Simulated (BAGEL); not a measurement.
# CH3BrOSi (SMILES CO[Si]Br) at 3 levels

We compute a comparison of 3 runs (HF/6-31G*, B3LYP/6-31G*, RI-MP2/6-31G*) of CH3BrOSi. 

Program for the calculation: BAGEL 1.2.2.

38 further runs of the same task are left out: 6 that didn't finish, 32 set aside as unsound or not needed.

**1. The molecule**

The species is CH3BrOSi (7 atoms), meant as a singlet with charge 0. As SMILES, `CO[Si]Br`. The coordinates come from a PBE0-D4/def2-TZVP relaxation. This is one conformer, not always the lowest.

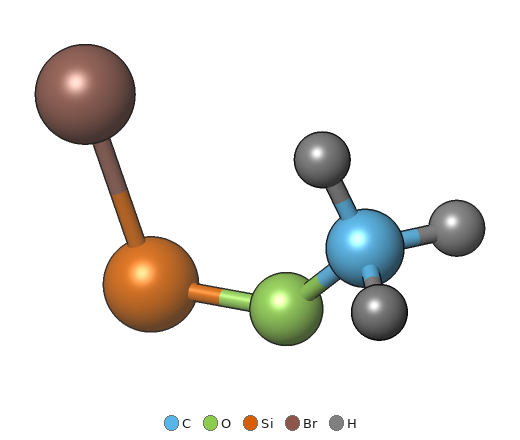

Viewed from a chosen angle; carbon blue, oxygen green, silicon orange, bromine brown, hydrogen grey.

**2. A single-point energy at HF/6-31G(d) (density fitting with qzvpp-jkfit, spherical functions) (run 1)**

File hf.json:

```json
{ "bagel": [

{
  "title": "molecule",
  "basis": "6-31gs.json",
  "df_basis": "qzvpp-jkfit",
  "angstrom": true,
  "geometry": [
    { "atom": "C", "xyz": [   -0.028500,    0.839700,   -0.188700 ] },
    { "atom": "O", "xyz": [    0.687800,   -0.287000,   -0.649700 ] },
    { "atom": "Si", "xyz": [    0.777700,   -1.873600,   -0.330500 ] },
    { "atom": "Br", "xyz": [   -0.753900,   -2.160200,    1.357700 ] },
    { "atom": "H", "xyz": [    0.683600,    1.585500,    0.168600 ] },
    { "atom": "H", "xyz": [   -0.594400,    1.260500,   -1.021500 ] },
    { "atom": "H", "xyz": [   -0.711200,    0.567100,    0.618500 ] }
  ]
},
{ "title": "hf" },
{ "title": "print", "file": "orbitals.molden", "orbitals": true }

]}
```

The basis set 6-31G* is read from a file made from the Basis Set Exchange's data (not shown).

Started as:

```console
$ BAGEL_NUM_THREADS=1 BAGEL hf.json > hf.out
```

Log:

```text
* using 1 threads per process

  ===============================================================
  ===============================================================

  *** Geometry ***

  { "atom" : "C", "xyz" : [     -0.053857,      1.586803,     -0.356591 ] },
  { "atom" : "O", "xyz" : [      1.299754,     -0.542351,     -1.227755 ] },
  { "atom" : "Si", "xyz" : [      1.469640,     -3.540591,     -0.624554 ] },
  { "atom" : "Br", "xyz" : [     -1.424665,     -4.082186,      2.565681 ] },
  { "atom" : "H", "xyz" : [      1.291817,      2.996161,      0.318608 ] },
  { "atom" : "H", "xyz" : [     -1.123253,      2.382000,     -1.930355 ] },
  { "atom" : "H", "xyz" : [     -1.343973,      1.071664,      1.168796 ] },

  Number of auxiliary basis functions:      600

  Since a DF basis is specified, we compute 2- and 3-index integrals:
    o Being stored without compression. Storage requirement is 0.034 GB

  Number of basis functions:       84
  Number of electrons      :       66

    * METHOD: MOLECULE                             0.37

  *** RHF ***

  === Nuclear Repulsion ===
   300.9956062340

      * DIIS with orbital gradients will be used.

  === RHF iteration (6-31gs.json) ===
      0      -2975.37628278          0.01610948           0.14
      1      -2975.47334275          0.01223024           0.13
      2      -2975.54282887          0.00128035           0.13
      3      -2975.54457530          0.00050219           0.13
      4      -2975.54477049          0.00012408           0.13
      5      -2975.54479970          0.00003938           0.13
      6      -2975.54480372          0.00001411           0.13
      7      -2975.54480417          0.00000274           0.13
      8      -2975.54480418          0.00000097           0.13
      9      -2975.54480418          0.00000050           0.13
     10      -2975.54480418          0.00000013           0.13
     11      -2975.54480418          0.00000006           0.13
     12      -2975.54480418          0.00000002           0.13
     13      -2975.54480418          0.00000001           0.13
    * SCF iteration converged.

    * Permanent dipole moment:
           (   -0.174348,    -0.819608,     0.397156) a.u.

    * METHOD: HF                                   2.17

    * METHOD: PRINT                                0.01

  ===============================================================
```

Wall time 2.7 s (1 thread of Arm Neoverse V2, shared host); peak memory 0.15 GiB.

**3. A single-point energy at B3LYP/6-31G(d) (density fitting with qzvpp-jkfit, spherical functions) (run 2)**

File dft.json:

```json
{ "bagel": [

{
  "title": "molecule",
  "basis": "6-31gs.json",
  "df_basis": "qzvpp-jkfit",
  "angstrom": "true",
  "geometry": [
    { "atom": "C", "xyz": [      -0.028500,       0.839700,      -0.188700 ] },
    { "atom": "O", "xyz": [       0.687800,      -0.287000,      -0.649700 ] },
    { "atom": "Si", "xyz": [       0.777700,      -1.873600,      -0.330500 ] },
    { "atom": "Br", "xyz": [      -0.753900,      -2.160200,       1.357700 ] },
    { "atom": "H", "xyz": [       0.683600,       1.585500,       0.168600 ] },
    { "atom": "H", "xyz": [      -0.594400,       1.260500,      -1.021500 ] },
    { "atom": "H", "xyz": [      -0.711200,       0.567100,       0.618500 ] }
  ]
},

{ "title": "ks", "xc_func": "b3lyp" },

{ "title": "print", "file": "orbitals.molden", "orbitals": "true" }

]}
```

The basis set 6-31G* is read from a file made from the Basis Set Exchange's data (not shown).

Started as:

```console
$ BAGEL_NUM_THREADS=1 BAGEL dft.json > dft.out
```

Log:

```text
* using 1 threads per process

  ===============================================================
  ===============================================================

  *** Geometry ***

  { "atom" : "C", "xyz" : [     -0.053857,      1.586803,     -0.356591 ] },
  { "atom" : "O", "xyz" : [      1.299754,     -0.542351,     -1.227755 ] },
  { "atom" : "Si", "xyz" : [      1.469640,     -3.540591,     -0.624554 ] },
  { "atom" : "Br", "xyz" : [     -1.424665,     -4.082186,      2.565681 ] },
  { "atom" : "H", "xyz" : [      1.291817,      2.996161,      0.318608 ] },
  { "atom" : "H", "xyz" : [     -1.123253,      2.382000,     -1.930355 ] },
  { "atom" : "H", "xyz" : [     -1.343973,      1.071664,      1.168796 ] },

  Number of auxiliary basis functions:      600

  Since a DF basis is specified, we compute 2- and 3-index integrals:
    o Being stored without compression. Storage requirement is 0.034 GB

  Number of basis functions:       84
  Number of electrons      :       66

    * METHOD: MOLECULE                             0.34

  *** Kohn-Sham DFT ***

    * Removing 12340 points whose weight is below 1.00e-10
    * Grid points: 92002

  === Nuclear Repulsion ===
   300.9956062340

       - DIIS with orbital gradients will be used.

  === KS iteration (b3lyp / 6-31gs.json) ===
      0      -2838.20120656          0.13593106           0.39
      1      -2462.93718657          0.25772852           0.36
      2      -2705.26577649          0.13354729           0.36
      3      -2610.63816840          0.22372142           0.36
      4      -2954.05028899          0.11686369           0.37
      5      -2966.39990898          0.07968055           0.37
      6      -2978.23473277          0.03051436           0.36
      7      -2977.92095853          0.03121347           0.36
      8      -2978.44441112          0.01427471           0.36
      9      -2978.54823253          0.00187417           0.36
     10      -2978.54752209          0.00233562           0.36
     11      -2978.55176977          0.00020052           0.36
     12      -2978.55179267          0.00004858           0.37
     13      -2978.55179345          0.00003594           0.36
     14      -2978.55179438          0.00000485           0.36
     15      -2978.55179439          0.00000128           0.36
     16      -2978.55179439          0.00000122           0.36
     17      -2978.55179439          0.00000030           0.36
     18      -2978.55179439          0.00000008           0.36
     19      -2978.55179439          0.00000005           0.36
     20      -2978.55179439          0.00000002           0.36
     21      -2978.55179439          0.00000000           0.36
    * SCF iteration converged.

    * Permanent dipole moment:
           (   -0.121358,    -0.826140,     0.343485) a.u.

    * METHOD: KS                                   8.39

    * METHOD: PRINT                                0.01

  ===============================================================
```

It took 9 s on 1 thread of Arm Neoverse V2, shared host; peak memory 0.43 GiB.

**4. A single-point energy at RI-MP2/6-31G(d) (density fitting with qzvpp-jkfit, spherical functions) (run 3)**

File mp2.json:

```json
{ "bagel" : [

{
  "title" : "molecule",
  "basis" : "6-31gs.json",
  "df_basis" : "qzvpp-jkfit",
  "angstrom" : true,
  "geometry" : [
    { "atom" : "C", "xyz" : [   -0.028500,    0.839700,   -0.188700 ] },
    { "atom" : "O", "xyz" : [    0.687800,   -0.287000,   -0.649700 ] },
    { "atom" : "Si", "xyz" : [    0.777700,   -1.873600,   -0.330500 ] },
    { "atom" : "Br", "xyz" : [   -0.753900,   -2.160200,    1.357700 ] },
    { "atom" : "H", "xyz" : [    0.683600,    1.585500,    0.168600 ] },
    { "atom" : "H", "xyz" : [   -0.594400,    1.260500,   -1.021500 ] },
    { "atom" : "H", "xyz" : [   -0.711200,    0.567100,    0.618500 ] }
  ]
},
{ "title" : "hf" },
{ "title" : "mp2", "ncore" : 16 }

]}
```

The basis set 6-31G* is read from a file made from the Basis Set Exchange's data (not shown).

Started as:

```console
$ BAGEL_NUM_THREADS=1 BAGEL mp2.json > mp2.out
```

Log:

```text
* using 1 threads per process

  ===============================================================
  ===============================================================

  *** Geometry ***

  { "atom" : "C", "xyz" : [     -0.053857,      1.586803,     -0.356591 ] },
  { "atom" : "O", "xyz" : [      1.299754,     -0.542351,     -1.227755 ] },
  { "atom" : "Si", "xyz" : [      1.469640,     -3.540591,     -0.624554 ] },
  { "atom" : "Br", "xyz" : [     -1.424665,     -4.082186,      2.565681 ] },
  { "atom" : "H", "xyz" : [      1.291817,      2.996161,      0.318608 ] },
  { "atom" : "H", "xyz" : [     -1.123253,      2.382000,     -1.930355 ] },
  { "atom" : "H", "xyz" : [     -1.343973,      1.071664,      1.168796 ] },

  Number of auxiliary basis functions:      600

  Since a DF basis is specified, we compute 2- and 3-index integrals:
    o Being stored without compression. Storage requirement is 0.034 GB

  Number of basis functions:       84
  Number of electrons      :       66

    * METHOD: MOLECULE                             0.37

  *** RHF ***

  === Nuclear Repulsion ===
   300.9956062340

      * DIIS with orbital gradients will be used.

  === RHF iteration (6-31gs.json) ===
      0      -2975.37628278          0.01610948           0.14
      1      -2975.47334275          0.01223024           0.13
      2      -2975.54282887          0.00128035           0.13
      3      -2975.54457530          0.00050219           0.13
      4      -2975.54477049          0.00012408           0.13
      5      -2975.54479970          0.00003938           0.13
      6      -2975.54480372          0.00001411           0.13
      7      -2975.54480417          0.00000274           0.13
      8      -2975.54480418          0.00000097           0.13
      9      -2975.54480418          0.00000050           0.13
     10      -2975.54480418          0.00000013           0.13
     11      -2975.54480418          0.00000006           0.13
     12      -2975.54480418          0.00000002           0.13
     13      -2975.54480418          0.00000001           0.13
    * SCF iteration converged.

    * Permanent dipole moment:
           (   -0.174348,    -0.819608,     0.397156) a.u.

    * METHOD: HF                                   2.15

  *** RHF ***

  === Nuclear Repulsion ===
   300.9956062340

      * DIIS with orbital gradients will be used.

  === RHF iteration (6-31gs.json) ===
      0      -2975.54480418          0.00000000           0.13
    * SCF iteration converged.

    * Permanent dipole moment:
           (   -0.174348,    -0.819608,     0.397156) a.u.

  === DF-MP2 calculation ===

    * freezing 16 orbitals
    * 3-index integral transformation done
    * assembly done

      MP2 correlation energy:   -0.6297389661      0.06

      MP2 total energy:       -2976.1745431501

    * METHOD: MP2                                  0.34

  ===============================================================
```

Wall time 3.3 s (1 thread of Arm Neoverse V2, shared host); peak memory 0.15 GiB.

**5. All runs side by side**

```csv
run,level,frozen core orbitals,energy (Eh),dipole moment (D),HOMO energy (eV),LUMO energy (eV),wall time
1,"HF/6-31G* (density fitting with qzvpp-jkfit, spherical functions)",–,-2975.544804,2.36,-9.69,1.12,2.7 s
2,"B3LYP/6-31G* (density fitting with qzvpp-jkfit, spherical functions)",–,-2978.551794,2.29,-7.07,-2.09,9 s
3,"RI-MP2/6-31G* (density fitting with qzvpp-jkfit, spherical functions)",16,-2976.174543,–,–,–,3.3 s
```

**6. Outcome**

| quantity | value |
| --- | --- |
| run 3: total energy | -2976.17454 Eh |
| run 3: correlation energy (16 core orbitals frozen) | -629.7 mEh |

All runs together took 15 s, the longest 9 s.
